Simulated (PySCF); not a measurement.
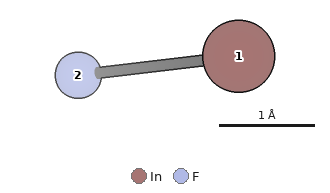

The structure as given in the input (ball-and-stick view, seen at a tilt; atoms are numbered from 1 in the order of the input). Sticks mark near contacts. Bond lengths as drawn: F–In 2.00 Å.

## Single-point calculation, with input and output: InF

System: InF.
Method: RHF/x2c-svpall, stability (PySCF 2.14.0).

The run did not end well.

**Input file**
```python
from pyscf import gto, scf

mol = gto.M(
    atom='In 0 0 0; F 0 0 2.005',
    basis='x2c-svpall',
    charge=0,
    spin=0,
    verbose=3,
)
mf = scf.RHF(mol)
mf = mf.sfx2c1e()
mf.max_cycle = 8
mf.kernel()
mf.stability(internal=True, external=True)
mf.dip_moment()
print('orbital energies (hartree):', mf.mo_energy[..., max(0, mol.nelec[1]-3):mol.nelec[0]+3].round(4))
```

Hardware: 1 CPU thread, shared host.

Launch command:
```bash
python input.py
```

**Log**
```
SCF not converged.
SCF energy = -5977.22543452902
<class 'pyscf.x2c.sfx2c1e.sfX2C1eRHF'> wavefunction is stable in the internal stability analysis
<class 'pyscf.x2c.sfx2c1e.sfX2C1eRHF'> wavefunction is stable in the real -> complex stability analysis
<class 'pyscf.x2c.sfx2c1e.sfX2C1eRHF'> wavefunction is stable in the RHF/RKS -> UHF/UKS stability analysis
Dipole moment(X, Y, Z, Debye):  0.00000, -0.00000, -3.19635
orbital energies (hartree): [-0.5248 -0.5248 -0.3508  0.0356  0.0356  0.124 ]
```

**What the run reported**

```json
{"quantity": "outcome", "value": "not converged"}
{"quantity": "SCF energy", "value": "−5977.225435 hartree"}
{"quantity": "stability analysis", "value": "internal: stable; real -> complex: stable; RHF/RKS -> UHF/UKS: stable"}
{"quantity": "dipole moment", "value": "3.20 D"}
{"quantity": "wall time", "value": "1.7 s"}
```

**What went wrong**

The run did not converge. Its last values are not results.
